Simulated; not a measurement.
# Which axis? Three views of SnPt

SnPt, orthorhombic, space group Pnma (No. 62); a = 5.302 Å, b = 4.413 Å and c = 7.473 Å. This is the relaxed structure, by LDA.

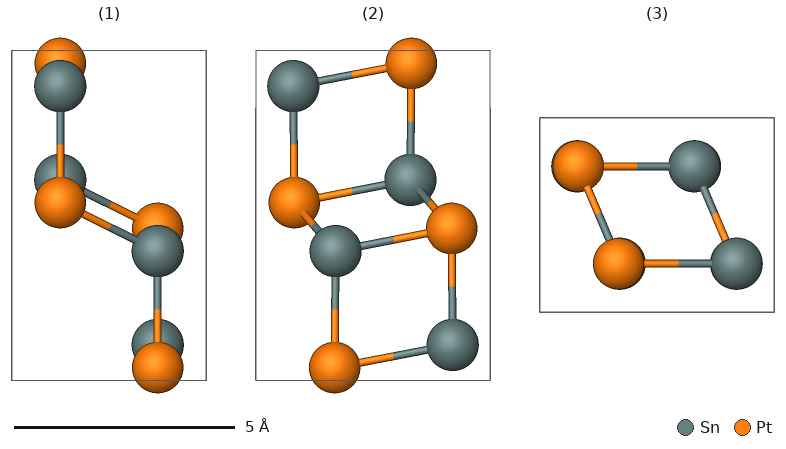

**Panel (1) looks down which axis?** Down a: its outline is spanned by b and c (4.41 by 7.47 Å), which the scale bar confirms.

**Panel (2) looks down which axis?** Down b: its outline is spanned by a and c (5.30 by 7.47 Å), which the scale bar confirms.

**Panel (3) looks down which axis?** Down c: its outline is spanned by a and b (5.30 by 4.41 Å), which the scale bar confirms.

Atoms that lie behind one another merge in such a view: the 8 balls drawn show at 8 places down a, 8 places down b and 4 places down c.

The structure was constructed for the calculation and doesn't come from an experiment.

Measured cost: 89 s on 4 threads of Arm Neoverse N1, shared host (cell relaxation, LDA, SnPt, 8 atoms, k-mesh 6×8×4, cutoff 420 eV).
